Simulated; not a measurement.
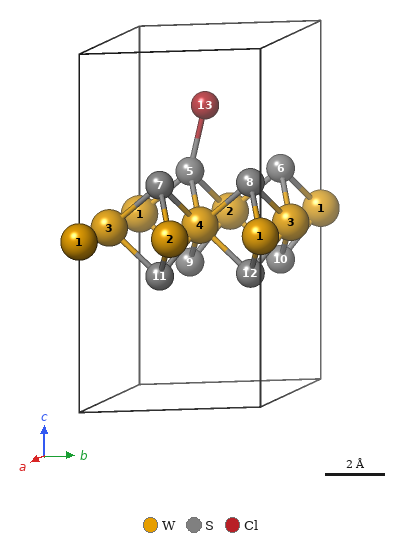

Figure 1. The starting structure (ball-and-stick view of the cell of the calculation, with the vacuum cut short, seen slightly off an axis; atoms are numbered from 1 in the order of the input). An atom can appear more than once, as a periodic image.

# W4S8Cl: geometry relaxation (part 1 of 3)

- system: W4S8Cl (slab, 13 atoms in the cell)
- method: DFT PBE+D3(BJ), scalar-relativistic, plane waves, PAW, PAW set soft_1, spin-polarised

The input holds or restrains some coordinates. Forces given for the steps count only the free coordinates. Figures and captions count atoms from 1; the log counts them from 0 in places.

What the program printed:
```
Engine: dft, x86_64-unknown-linux-gnu
Pseudopotentials: kind: paw
Pseudopotential: W, paw, valence charge 14, recommended cutoff 420 eV (normal), [file]
Pseudopotential: S, paw, valence charge 6, recommended cutoff 420 eV (normal), [file]
Pseudopotential: Cl, paw, valence charge 7, recommended cutoff 420 eV (normal), [file]
Functional definition: PBE
  parameter kappa = 0.804
  parameter beta = 0.06672455060314922
  exchange = pbe_x(kappa = kappa, mu = beta*pi^2/3)
  correlation = pbe_c(beta = beta)
Crystal: 13 atoms, lattice volume = 645.024 Å³
Basis set: ecut = 420 eV, 12639 PW (Γ), exchange–correlation on 90×90×250 points (8 copies of the dense FFT grid, shifted against one another)
Bands: 69, of which v1, the nominal top of the filled ones, is band 56 counted from 1 (55 counted from 0)
Symmetry: 1 space group operations
k-points: 20 of 36 (time reversal used)
Non-local potential: W, projectors of the file, l = 0: 3, l = 1: 2, l = 2: 2, l = 3: 1
Non-local potential: S, projectors of the file, l = 0: 2, l = 1: 2, l = 2: 1
Non-local potential: Cl, projectors of the file, l = 0: 2, l = 1: 2, l = 2: 1
PAW form: soft (Blöchl's): semilocal exchange-correlation on the pseudo side does not see the compensation charge
PAW one-centre angular grid: W, 590 points (default); XC on 64 Gauss nodes
PAW one-centre angular grid: S, 110 points (default); XC on 64 Gauss nodes
PAW one-centre angular grid: Cl, 110 points (default); XC on 64 Gauss nodes
Initial density: superposition of atomic densities (neutral atoms: chi_scale 0, normalization atom)
Starting moments: Σ|m| = 1 μB on 1 of 13 sites
Initial wavefunctions: pseudopotential atomic-orbital guess
Functional: x = pbe(κ = 0.804, μ = 0.2195149727645171), c = pbe(β = 0.06672455060314922)
SCF iter   1: F=—  HF=-49853.963304 eV  |F-HF|=—  |Δ(HF+E_count)|=         —  Δρ=1.55e-2 (↑1.36e-2 ↓1.55e-2)  dr2=5.53e0  dr2_m=1.04e-1  M=0.786 μB ∫|m|=0.809 μB  β_m=1.00  ethr=3.10e-3  p=0.000 e·Å  D=1.02e-6 V/Å  ΔV_dip=-0.00 eV  dr2_dipole=3.55e-2  V_vac-E_F(+/−)=6.16/6.16 eV  ⟨swp⟩=12.2  Hψ=15451  notcnv=0
Mixer restart at iter 1: flushing history
efield: sawtooth ramp at fractional position 0.8398 (placed from the atoms, in the widest stretch of the axis that holds none; the zero of the levels goes with the place), width 0.0400; the density the first Hamiltonian is built on has a dipole p = 0.000 e·Å; the dipole correction subtracts the counter field D = 1.02e-6 V/Å, which shifts the + side's vacuum level by -0.00 eV against the − side's; the planar-averaged density in the ramp window peaks in size at 4.5e-7 e/Å³
preconditioner: auto → LDOS  [metal: Δε(μ)=0.004 eV  Ē_g=8.700 eV  σ=0.050 eV  W_gap=0.05  n_scr=84 (ndim 8)  ℏωp=13.0 eV  f_vac=0.595  D(μ)=4.28/eV (n_scr^D=6)]
spin=Collinear: LDOS preconditioning applied to the charge; magnetization (m = ρ↑ − ρ↓) channel mixes plain (no charge-response kernel on spin).
SCF iter   2: F=—  HF=-49852.950336 eV  |F-HF|=—  |Δ(HF+E_count)|=    1.01e0  Δρ=8.25e-3 (↑7.88e-3 ↓8.25e-3)  dr2=1.41e0  dr2_m=3.12e-3  M=0.880 μB ∫|m|=0.906 μB  β_m=0.57  ethr=3.10e-3  p=-0.099 e·Å  D=-2.78e-2 V/Å  ΔV_dip=0.52 eV  dr2_dipole=1.06e-2  V_vac-E_F(+/−)=6.12/5.60 eV  ⟨swp⟩=2.1  Hψ=4568  notcnv=0  defer=255  κ⁻¹=1.0e0(r=1)
SCF iter   3: F=—  HF=-49852.759308 eV  |F-HF|=—  |Δ(HF+E_count)|=   1.91e-1  Δρ=3.81e-3 (↑3.81e-3 ↓3.65e-3)  dr2=1.95e-1  dr2_m=6.20e-3  M=0.907 μB ∫|m|=0.965 μB  β_m=0.30  ethr=1.27e-3  p=-0.203 e·Å  D=-5.69e-2 V/Å  ΔV_dip=1.06 eV  dr2_dipole=1.18e-3  V_vac-E_F(+/−)=6.14/5.08 eV  ⟨swp⟩=2.9  Hψ=4859  notcnv=0  defer=255
density mixer auto → msr1: a metal under ldos (density of states about μ 0.25 of a free-electron gas's, 84 screened modes)
SCF iter   4: F=—  HF=-49852.680363 eV  |F-HF|=—  |Δ(HF+E_count)|=         —  Δρ=2.35e-3 (↑2.35e-3 ↓2.02e-3)  dr2=1.17e-1  dr2_m=5.76e-3  M=0.730 μB ∫|m|=0.795 μB  β_m=0.30  ethr=1.76e-4  p=-0.199 e·Å  D=-5.59e-2 V/Å  ΔV_dip=1.04 eV  dr2_dipole=3.83e-3  V_vac-E_F(+/−)=6.18/5.14 eV  ⟨swp⟩=2.0  Hψ=4395  notcnv=0  defer=261
SCF iter   5: F=—  HF=-49852.745559 eV  |F-HF|=—  |Δ(HF+E_count)|=   6.52e-2  Δρ=1.35e-3 (↑1.35e-3 ↓1.13e-3)  dr2=1.55e-2  dr2_m=6.23e-3  M=0.704 μB ∫|m|=0.763 μB  β_m=0.42  ethr=1.05e-4  p=-0.226 e·Å  D=-6.34e-2 V/Å  ΔV_dip=1.18 eV  dr2_dipole=1.38e-4  V_vac-E_F(+/−)=6.25/5.07 eV  ⟨swp⟩=2.3  Hψ=4363  notcnv=0  defer=262
SCF iter   6: F=—  HF=-49852.765871 eV  |F-HF|=—  |Δ(HF+E_count)|=   2.03e-2  Δρ=9.38e-4 (↑9.38e-4 ↓8.04e-4)  dr2=3.90e-3  dr2_m=3.82e-3  M=0.648 μB ∫|m|=0.708 μB  β_m=0.71  ethr=1.39e-5  p=-0.232 e·Å  D=-6.50e-2 V/Å  ΔV_dip=1.21 eV  dr2_dipole=4.74e-5  V_vac-E_F(+/−)=6.29/5.08 eV  ⟨swp⟩=2.0  Hψ=4309  notcnv=0  defer=261
SCF iter   7: F=—  HF=-49852.771247 eV  |F-HF|=—  |Δ(HF+E_count)|=   5.38e-3  Δρ=2.94e-4 (↑2.86e-4 ↓2.94e-4)  dr2=4.38e-3  dr2_m=1.60e-4  M=0.603 μB ∫|m|=0.645 μB  β_m=0.69  ethr=3.51e-6  p=-0.228 e·Å  D=-6.39e-2 V/Å  ΔV_dip=1.19 eV  dr2_dipole=4.90e-4  V_vac-E_F(+/−)=6.36/5.17 eV  ⟨swp⟩=3.1  Hψ=5800  notcnv=0  defer=264
SCF iter   8: F=—  HF=-49852.770835 eV  |F-HF|=—  |Δ(HF+E_count)|=   4.12e-4  Δρ=1.51e-4 (↑1.50e-4 ↓1.51e-4)  dr2=1.26e-3  dr2_m=1.94e-5  M=0.596 μB ∫|m|=0.635 μB  β_m=0.66  ethr=3.51e-6  p=-0.237 e·Å  D=-6.64e-2 V/Å  ΔV_dip=1.24 eV  dr2_dipole=1.54e-6  V_vac-E_F(+/−)=6.38/5.14 eV  ⟨swp⟩=2.0  Hψ=3986  notcnv=0  defer=264
SCF iter   9: F=—  HF=-49852.771036 eV  |F-HF|=—  |Δ(HF+E_count)|=   2.00e-4  Δρ=1.18e-4 (↑9.71e-5 ↓1.18e-4)  dr2=5.37e-4  dr2_m=2.81e-5  M=0.596 μB ∫|m|=0.635 μB  β_m=0.56  ethr=1.13e-6  p=-0.238 e·Å  D=-6.69e-2 V/Å  ΔV_dip=1.25 eV  dr2_dipole=5.05e-6  V_vac-E_F(+/−)=6.38/5.14 eV  ⟨swp⟩=2.0  Hψ=3977  notcnv=0  defer=264
SCF iter  10: F=—  HF=-49852.771013 eV  |F-HF|=—  |Δ(HF+E_count)|=   2.28e-5  Δρ=5.86e-5 (↑4.56e-5 ↓5.86e-5)  dr2=6.50e-5  dr2_m=9.95e-6  M=0.594 μB ∫|m|=0.631 μB  β_m=0.62  ethr=4.84e-7  p=-0.239 e·Å  D=-6.70e-2 V/Å  ΔV_dip=1.25 eV  dr2_dipole=1.10e-5  V_vac-E_F(+/−)=6.39/5.14 eV  ⟨swp⟩=2.0  Hψ=3965  notcnv=0  defer=264
SCF iter  11: F=—  HF=-49852.771021 eV  |F-HF|=—  |Δ(HF+E_count)|=   8.07e-6  Δρ=1.83e-5 (↑1.32e-5 ↓1.83e-5)  dr2=1.10e-5  dr2_m=5.61e-7  M=0.589 μB ∫|m|=0.625 μB  β_m=0.64  ethr=5.86e-8  p=-0.240 e·Å  D=-6.74e-2 V/Å  ΔV_dip=1.26 eV  dr2_dipole=1.16e-6  V_vac-E_F(+/−)=6.40/5.14 eV  ⟨swp⟩=3.0  Hψ=5128  notcnv=0  defer=264
SCF iter  12: F=—  HF=-49852.771021 eV  |F-HF|=—  |Δ(HF+E_count)|=   4.69e-7  Δρ=1.07e-5 (↑1.07e-5 ↓9.51e-6)  dr2=2.25e-6  dr2_m=4.55e-7  M=0.588 μB ∫|m|=0.624 μB  β_m=0.61  ethr=9.88e-9  p=-0.241 e·Å  D=-6.77e-2 V/Å  ΔV_dip=1.26 eV  dr2_dipole=1.21e-7  V_vac-E_F(+/−)=6.40/5.14 eV  ⟨swp⟩=2.4  Hψ=4360  notcnv=0  defer=264
SCF iter  13: F=—  HF=-49852.771021 eV  |F-HF|=—  |Δ(HF+E_count)|=   4.69e-7  Δρ=6.66e-6 (↑6.57e-6 ↓6.66e-6)  dr2=6.11e-7  dr2_m=2.17e-7  M=0.589 μB ∫|m|=0.625 μB  β_m=0.65  ethr=2.03e-9  p=-0.241 e·Å  D=-6.77e-2 V/Å  ΔV_dip=1.26 eV  dr2_dipole=1.03e-7  V_vac-E_F(+/−)=6.40/5.14 eV  ⟨swp⟩=2.1  Hψ=4343  notcnv=0  defer=264
SCF iter  14: F=—  HF=-49852.771021 eV  |F-HF|=—  |Δ(HF+E_count)|=   3.07e-7  Δρ=3.52e-6 (↑3.52e-6 ↓3.14e-6)  dr2=2.48e-7  dr2_m=4.38e-8  M=0.589 μB ∫|m|=0.625 μB  β_m=0.75  ethr=5.50e-10  p=-0.241 e·Å  D=-6.77e-2 V/Å  ΔV_dip=1.26 eV  dr2_dipole=2.94e-8  V_vac-E_F(+/−)=6.40/5.14 eV  ⟨swp⟩=20.3  Hψ=27004  notcnv=0
SCF iter  15: F=-49852.771021 eV  HF=-49852.771022 eV  |F-HF|=1.23e-7  |Δ(HF+E_count)|=   1.38e-7  Δρ=1.81e-6 (↑1.81e-6 ↓1.47e-6)  dr2=1.69e-7  dr2_m=3.45e-9  M=0.590 μB ∫|m|=0.626 μB  ethr=2.24e-10  p=-0.241 e·Å  D=-6.77e-2 V/Å  ΔV_dip=1.26 eV  dr2_dipole=2.89e-11  V_vac-E_F(+/−)=6.40/5.14 eV  ⟨swp⟩=11.8  Hψ=20873  notcnv=0
SCF 1 converged in 15 iterations: F = -49852.771021 eV  dr2 = 1.69e-7
  greatest PAW one-centre occupation: 0.999 electrons in one spin orbital (limit 2), on the W atom at site 2 (counted from 0), in its partial waves of l = 0
relax step   1: F+E_penalty+E_count = -49852.77102138 eV  Δ(F+E_penalty+E_count) = +0.000e0 eV  max|allowed force component| = 1.860e-1 eV/Å  Δτ_max = 0.0000 Å  (15 SCF iters, dr2 threshold 1.56e-5 eV, accepted)
Initial density: handed on by an earlier stage of this run
Starting moments: Σ|m| = 1 μB on 1 of 13 sites; this step starts from the density that it was given
Initial wavefunctions: those handed on with the density
iter 1 solved again at ethr=1.24e-6 eV; its pass at ethr=3.10e-3 eV (dr2=1.37e-3 eV) is discarded
SCF iter   1: F=—  HF=-49852.773690 eV  |F-HF|=—  |Δ(HF+E_count)|=         —  Δρ=2.69e-4 (↑1.60e-4 ↓2.69e-4)  dr2=1.40e-3  dr2_m=1.05e-4  M=0.597 μB ∫|m|=0.633 μB  β_m=1.00  ethr=1.24e-6  p=-0.241 e·Å  D=-6.77e-2 V/Å  ΔV_dip=1.26 eV  dr2_dipole=3.19e-4  V_vac-E_F(+/−)=6.43/5.17 eV  ⟨swp⟩=2.5  Hψ=8313  notcnv=0  defer=51
efield: sawtooth ramp at fractional position 0.8398 (handed on by an earlier solve), width 0.0400; the density the first Hamiltonian is built on has a dipole p = -0.241 e·Å; the dipole correction subtracts the counter field D = -6.77e-2 V/Å, which shifts the + side's vacuum level by +1.26 eV against the − side's; the planar-averaged density in the ramp window peaks in size at 6.2e-7 e/Å³
preconditioner: auto → LDOS  [metal: Δε(μ)=0.019 eV  Ē_g=8.388 eV  σ=0.050 eV  W_gap=0.22  n_scr=64 (ndim 8)  ℏωp=13.0 eV  f_vac=0.602  D(μ)=3.50/eV (n_scr^D=4)]
spin=Collinear: LDOS preconditioning applied to the charge; magnetization (m = ρ↑ − ρ↓) channel mixes plain (no charge-response kernel on spin).
SCF iter   2: F=—  HF=-49852.773633 eV  |F-HF|=—  |Δ(HF+E_count)|=   5.63e-5  Δρ=1.20e-4 (↑1.08e-4 ↓1.20e-4)  dr2=6.23e-4  dr2_m=9.78e-6  M=0.600 μB ∫|m|=0.637 μB  β_m=0.42  ethr=1.24e-6  p=-0.243 e·Å  D=-6.82e-2 V/Å  ΔV_dip=1.27 eV  dr2_dipole=1.65e-4  V_vac-E_F(+/−)=6.44/5.16 eV  ⟨swp⟩=1.6  Hψ=3451  notcnv=0  defer=50
density mixer auto → msr1: a metal under ldos (density of states about μ 0.30 of a free-electron gas's, 84 screened modes)
SCF iter   3: F=—  HF=-49852.773471 eV  |F-HF|=—  |Δ(HF+E_count)|=   1.62e-4  Δρ=6.93e-5 (↑6.02e-5 ↓6.93e-5)  dr2=1.36e-4  dr2_m=1.56e-5  M=0.603 μB ∫|m|=0.640 μB  β_m=0.67  ethr=5.61e-7  p=-0.246 e·Å  D=-6.90e-2 V/Å  ΔV_dip=1.29 eV  dr2_dipole=3.64e-5  V_vac-E_F(+/−)=6.44/5.16 eV  ⟨swp⟩=2.5  Hψ=3824  notcnv=0  defer=51
SCF iter   4: F=—  HF=-49852.773482 eV  |F-HF|=—  |Δ(HF+E_count)|=   1.09e-5  Δρ=5.04e-5 (↑4.89e-5 ↓5.04e-5)  dr2=1.65e-4  dr2_m=3.15e-6  M=0.601 μB ∫|m|=0.639 μB  β_m=0.53  ethr=1.22e-7  p=-0.248 e·Å  D=-6.95e-2 V/Å  ΔV_dip=1.30 eV  dr2_dipole=5.49e-6  V_vac-E_F(+/−)=6.45/5.16 eV  ⟨swp⟩=2.4  Hψ=4125  notcnv=0  defer=51
SCF iter   5: F=—  HF=-49852.773467 eV  |F-HF|=—  |Δ(HF+E_count)|=   1.56e-5  Δρ=2.08e-5 (↑1.58e-5 ↓2.08e-5)  dr2=1.08e-5  dr2_m=9.81e-7  M=0.601 μB ∫|m|=0.638 μB  β_m=0.57  ethr=1.22e-7  p=-0.248 e·Å  D=-6.97e-2 V/Å  ΔV_dip=1.30 eV  dr2_dipole=7.93e-7  V_vac-E_F(+/−)=6.45/5.15 eV  ⟨swp⟩=2.0  Hψ=3742  notcnv=0  defer=51
SCF iter   6: F=—  HF=-49852.773467 eV  |F-HF|=—  |Δ(HF+E_count)|=   1.29e-7  Δρ=7.19e-6 (↑6.34e-6 ↓7.19e-6)  dr2=2.41e-6  dr2_m=8.06e-8  M=0.601 μB ∫|m|=0.638 μB  β_m=0.54  ethr=9.76e-9  p=-0.249 e·Å  D=-6.98e-2 V/Å  ΔV_dip=1.30 eV  dr2_dipole=3.03e-7  V_vac-E_F(+/−)=6.46/5.15 eV  ⟨swp⟩=2.7  Hψ=4457  notcnv=0  defer=51
iter 7 did not close the SCF: its close was put off for a magnetic moment that had not settled (scf_convergence_deferred on its scf_iter line)
SCF iter   7: F=-49852.773466 eV  HF=-49852.773466 eV  |F-HF|=3.24e-7  |Δ(HF+E_count)|=   2.13e-7  Δρ=3.70e-6 (↑3.70e-6 ↓2.85e-6)  dr2=5.47e-7  dr2_m=2.16e-8  M=0.601 μB ∫|m|=0.638 μB  β_m=0.54  ethr=1.95e-9  p=-0.249 e·Å  D=-6.99e-2 V/Å  ΔV_dip=1.30 eV  dr2_dipole=1.05e-7  V_vac-E_F(+/−)=6.46/5.15 eV  ⟨swp⟩=16.6  Hψ=26253  notcnv=0
iter 8 did not close the SCF: its close was put off for a magnetic moment that had not settled (scf_convergence_deferred on its scf_iter line)
SCF iter   8: F=-49852.773466 eV  HF=-49852.773466 eV  |F-HF|=1.34e-7  |Δ(HF+E_count)|=   4.26e-8  Δρ=2.01e-6 (↑2.01e-6 ↓1.93e-6)  dr2=2.64e-7  dr2_m=7.38e-9  M=0.601 μB ∫|m|=0.638 μB  β_m=0.50  ethr=4.93e-10  p=-0.249 e·Å  D=-6.99e-2 V/Å  ΔV_dip=1.30 eV  dr2_dipole=4.76e-9  V_vac-E_F(+/−)=6.46/5.15 eV  ⟨swp⟩=9.2  Hψ=22401  notcnv=0
SCF iter   9: F=-49852.773466 eV  HF=-49852.773466 eV  |F-HF|=5.63e-9  |Δ(HF+E_count)|=   3.47e-8  Δρ=8.71e-7 (↑8.18e-7 ↓8.71e-7)  dr2=3.26e-8  dr2_m=5.48e-10  M=0.601 μB ∫|m|=0.638 μB  ethr=2.38e-10  p=-0.249 e·Å  D=-6.99e-2 V/Å  ΔV_dip=1.30 eV  dr2_dipole=5.06e-9  V_vac-E_F(+/−)=6.46/5.15 eV  ⟨swp⟩=9.0  Hψ=21610  notcnv=0
SCF 2 converged in 9 iterations: F = -49852.773466 eV  dr2 = 3.26e-8
relax step   2: F+E_penalty+E_count = -49852.77346650 eV  Δ(F+E_penalty+E_count) = -2.445e-3 eV  max|allowed force component| = 1.167e-1 eV/Å  Δτ_max = 0.0162 Å  (9 SCF iters, dr2 threshold 2.16e-6 eV, accepted)
```

Time and hardware: the PBE+D3(BJ) relaxation behind this (13 atoms in its input) took 91 s of wall time on 4 threads of AMD EPYC 9R45 (Zen 5), with a peak memory of 2.2 GiB. Command: `dft run input.yaml --threads 4 --pin off --max-ram 12288MiB --backend cpu --events-out ev --progress --plain --runs-dir out`. The host was shared, so the time is rough. The program was a development build.
